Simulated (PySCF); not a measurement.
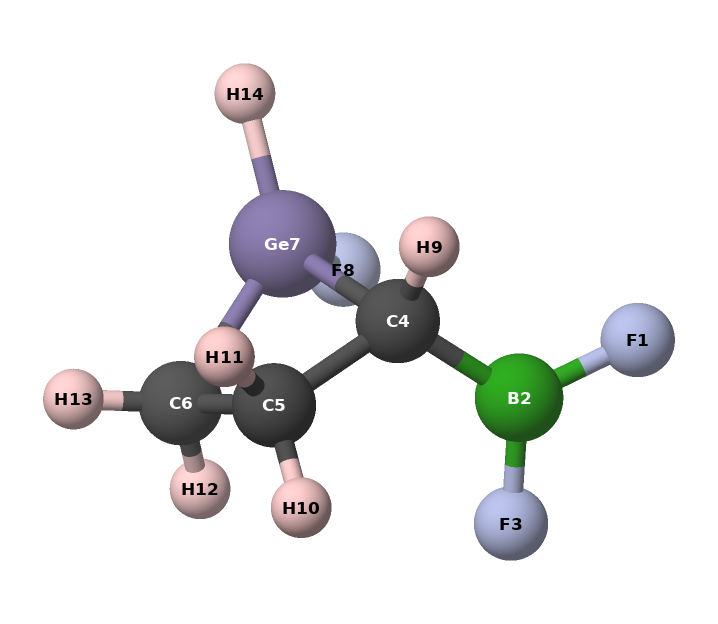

Computed geometry: GFN2-xTB optimisation. No frequency run is at hand to confirm it as a minimum. Method: B3LYP/pcJ-1 (pcSseg-1 on Ge) indirect spin-spin coupling, non-relativistic, gas phase (PySCF 2.14.0). Isotopes: 11B, 13C, 19F, 1H.

Give the spin–spin coupling constants of these pairs, with the number of bonds between them: F1/B2, B2/F3, F1/F3, B2/H9, F3/C4, C4/F8, F3/H9, F3/C5, C5/F8, F8/H9.

| pair | bonds apart | J (Hz) |
| --- | --- | --- |
| F1, B2 | 1 | −122.2 |
| B2, F3 | 1 | −122.9 |
| F1, F3 | 2 | −184.3 |
| B2, H9 | 2 | −6.5 |
| F3, C4 | 2 | 29.4 |
| C4, F8 | 2 | 10.4 |
| F3, H9 | 3 | 15.1 |
| F3, C5 | 3 | 0.5 |
| C5, F8 | 3 | 1.8 |
| F8, H9 | 3 | 3.7 |

Density functionals are unreliable for couplings to fluorine, so those rows may be far off.

The geometry is semi-empirical. Around B, Ge such bond lengths and angles can be off by a tenth of an ångström or more and by several degrees, and values that hang on the shape move with them.

Run time: the PySCF run behind this (14 atoms in its input) took 3.5 min of wall time on one thread of Arm Neoverse N1, with a peak memory of 1.2 GiB. The host was shared with other jobs, which can slow a run.
